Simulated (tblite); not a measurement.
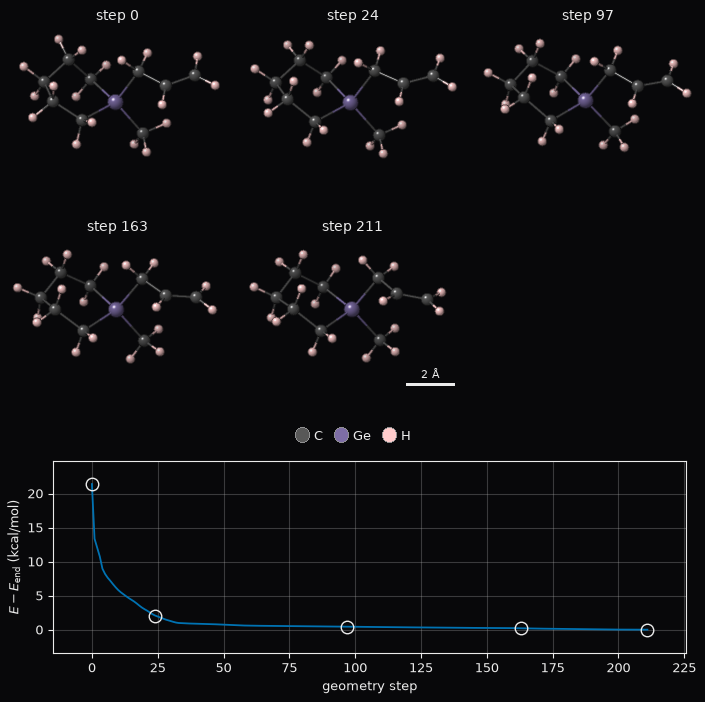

Frames of a relaxation of C9H18Ge, marked on the history of the run. The picture is a ball-and-stick view, seen at a tilt.

The calculation used GFN2-xTB geometry optimisation, gas phase in tblite. 

**Describe the path.**

The largest move after the best rigid fit is that of an H atom, 1.17 Å. Largest moves by element: H 1.17 Å, C 0.72 Å, Ge 0.20 Å. Near-neighbour distances that change, for instance: C–Ge 1.912 → 1.991 Å, C–Ge 1.942 → 2.019 Å, C–C 1.472 → 1.525 Å, C–H 1.140 → 1.090 Å. Among the angles between lasting bonds that change: Ge–C–C 102.8° → 110.5°, H–C–H 114.5° → 107.1°, C–C–C 105.9° → 113.1°. Among other motions, torsion angles change about C–C by about 30°, C–Ge by about 30°, C–Ge by about 30°. After 211 geometry steps the energy has fallen by 21.4 kcal/mol. From step 0 to 24: H atoms move most (0.42 Å), energy −19.3 kcal/mol. From step 24 to 97: an H atom moves most (0.37 Å), energy −1.65 kcal/mol. From step 97 to 163: H atoms move most (0.50 Å), energy −0.22 kcal/mol. From step 163 to 211: an H atom moves most (0.54 Å), energy −0.21 kcal/mol.

```json
{"step": "0", "E − E(0), kcal/mol": "0.00"}
{"step": "1", "E − E(0), kcal/mol": "-8.03"}
{"step": "2", "E − E(0), kcal/mol": "-9.36"}
{"step": "3", "E − E(0), kcal/mol": "-10.65"}
{"step": "4", "E − E(0), kcal/mol": "-12.43"}
{"step": "5", "E − E(0), kcal/mol": "-13.21"}
{"step": "6", "E − E(0), kcal/mol": "-13.76"}
{"step": "7", "E − E(0), kcal/mol": "-14.22"}
{"step": "8", "E − E(0), kcal/mol": "-14.71"}
{"step": "9", "E − E(0), kcal/mol": "-15.16"}
{"step": "10", "E − E(0), kcal/mol": "-15.57"}
{"step": "21", "E − E(0), kcal/mol": "-18.61"}
{"step": "31", "E − E(0), kcal/mol": "-20.25"}
{"step": "42", "E − E(0), kcal/mol": "-20.55"}
{"step": "52", "E − E(0), kcal/mol": "-20.68"}
{"step": "63", "E − E(0), kcal/mol": "-20.82"}
{"step": "73", "E − E(0), kcal/mol": "-20.86"}
{"step": "84", "E − E(0), kcal/mol": "-20.91"}
{"step": "95", "E − E(0), kcal/mol": "-20.95"}
{"step": "105", "E − E(0), kcal/mol": "-20.98"}
{"step": "116", "E − E(0), kcal/mol": "-21.03"}
{"step": "126", "E − E(0), kcal/mol": "-21.06"}
{"step": "137", "E − E(0), kcal/mol": "-21.10"}
{"step": "148", "E − E(0), kcal/mol": "-21.13"}
{"step": "158", "E − E(0), kcal/mol": "-21.15"}
{"step": "169", "E − E(0), kcal/mol": "-21.23"}
{"step": "179", "E − E(0), kcal/mol": "-21.28"}
{"step": "190", "E − E(0), kcal/mol": "-21.34"}
{"step": "200", "E − E(0), kcal/mol": "-21.37"}
{"step": "211", "E − E(0), kcal/mol": "-21.39"}
```

Run time: the GFN2-xTB geometry optimisation behind this (28 atoms in its input) took 9.6 s of wall time on one thread of Intel Xeon at 2.5 GHz, with a peak memory of 0.18 GiB. The host was shared with other jobs.
